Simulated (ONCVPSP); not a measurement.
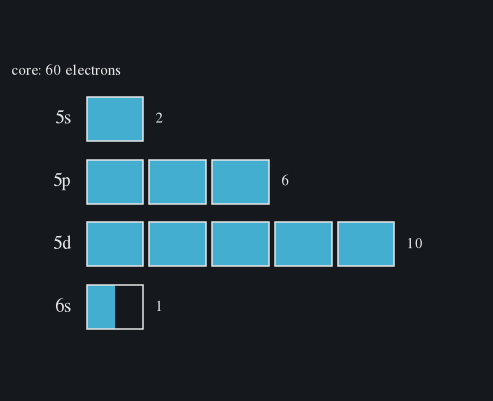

Fig. 1: The valence shells of the reference configuration: a box for each of the 2l + 1 orbitals, shaded by the share of the shell that is filled, with the electron count at the right.

Run report: Hg, pseudopotential generation

Mercury (Hg, Z = 80), core [Kr] 4d10 4f14, reference valence 5s2 5p6 5d10 6s1 (an ion of charge +1), valence charge 20. Level asked for: ONCV potential, PBEsol, fully relativistic, made with ONCVPSP 4.0.1.

## The input
```
# ATOM AND REFERENCE CONFIGURATION
# atsym  z   nc   nv     iexc    psfile
  Hg 80.00   10    4  -116133      upf
#
#   n    l    f
    1    0    2.00
    2    0    2.00
    2    1    6.00
    3    0    2.00
    3    1    6.00
    3    2   10.00
    4    0    2.00
    4    1    6.00
    4    2   10.00
    4    3   14.00
    5    0    2.00
    5    1    6.00
    5    2   10.00
    6    0    1.00
#
# PSEUDOPOTENTIAL AND OPTIMIZATION
# lmax
    2
#
#   l,   rc,      ep,       ncon, nbas, qcut
    0    1.35    0.00    4    7   10.90
    1    1.40    0.00    4    7   10.30
    2    1.35    0.00    4    7    6.30
#
# LOCAL POTENTIAL
# lloc, lpopt,  rc(5),   dvloc0
    2    5    1.35    0.00
#
# VANDERBILT-KLEINMAN-BYLANDER PROJECTORs
# l, nproj, debl
    0    2    2.80
    1    2    1.80
    2    0    3.90
#
# MODEL CORE CHARGE
# icmod, fcfact, rcfact
    2    0.35    0.90
#
# LOG DERIVATIVE ANALYSIS
# epsh1, epsh2, depsh
   -6.00    5.00    0.04
#
# OUTPUT GRID
# rlmax, drl
    6.00    0.01
#
# TEST CONFIGURATIONS
# ncnf
    4
# nvcnf
#   n    l    f
    4
    5    0    2.00
    5    1    6.00
    5    2   10.00
    6    0    2.00
#
    4
    5    0    2.00
    5    1    6.00
    5    2   10.00
    6    0    0.00
#
    4
    5    0    2.00
    5    1    6.00
    5    2    9.00
    6    0    0.00
#
    4
    5    0    2.00
    5    1    6.00
    5    2    9.00
    6    0    2.00
#
```

Hardware: 1 CPU thread, shared host.

Run as:
```bash
oncvpspr.x < Hg.dat > Hg.out
```

## The program's output (extracts)
```
ONCVPSP  (Optimized Norm-Conservinng Vanderbilt PSeudopotential)
relativistic version 4.0.1

#   n    l    f        energy (Ha)
    1    0    2.00    -3.0512378D+03
    2    0    2.00    -5.4060788D+02
    2    1    6.00    -4.4709929D+02    -5.1865109D+02
    3    0    2.00    -1.2851874D+02
    3    1    6.00    -1.0279660D+02    -1.1864399D+02
    3    2   10.00    -8.3074522D+01    -8.6470359D+01
    4    0    2.00    -2.8502550D+01
    4    1    6.00    -2.0443143D+01    -2.4273258D+01
    4    2   10.00    -1.2823759D+01    -1.3537682D+01
    4    3   14.00    -3.7803125D+00    -3.9344156D+00
    5    0    2.00    -4.6680956D+00
    5    1    6.00    -2.5989382D+00    -3.2724064D+00
    5    2   10.00    -6.6689570D-01    -7.3592127D-01
    6    0    1.00    -5.4272065D-01

Reference configufation results
  iterations    23
  all-electron total energy (Ha)   -1.96563664D+04

Begin loop to  construct optimized pseudo wave functions
and semi-local pseudopoentials for all angular momenta

Calculating optimized projector #   1

 for l=   0

    Fraction of norm inside rc  0.927043
    Optimizing pswf for qcut=  10.91 a_B^-1,  ecut=  59.49 Ha
    Residual kinetic energy error=  3.91D-07 Ha
 ERROR pspot:  first pseudo wave function has node,          program will stop
 ERROR pspot: try changing psp parameters for this l
```

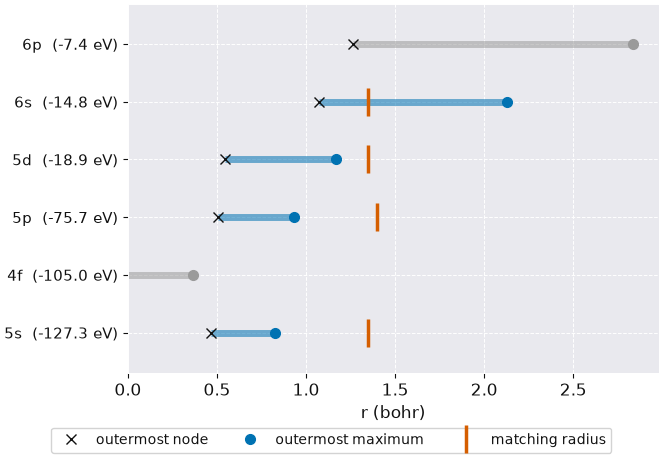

Fig. 2: Outer shells of the all-electron reference atom: each bar runs from the outermost node (or the nucleus) to the outermost maximum of u(r); the tick is the radius chosen for the pseudo-wave. Shells without a tick have no pseudo-wave of their own. Levels, nodes and maxima are from ld1.x, scalar-relativistic.

- Radii against the shells: 5s: 1.35 bohr, outside the maximum; 5p: 1.40 bohr, outside the maximum; 5d: 1.35 bohr, outside the maximum; 6s: 1.35 bohr, between node and maximum.

## Outcome

- outcome: ended with an error

## Diagnosis

The generator stopped with the message “ERROR pspot: first pseudo wave function has node, program will stop”. In words: the optimised pseudo-wave of the first projector has a node, so the radial equation cannot be inverted for a potential. It was at work on the s channel when it stopped.

Cost: the ONCVPSP run behind this lasted 0.19 s of wall time on one thread (processor not recorded).
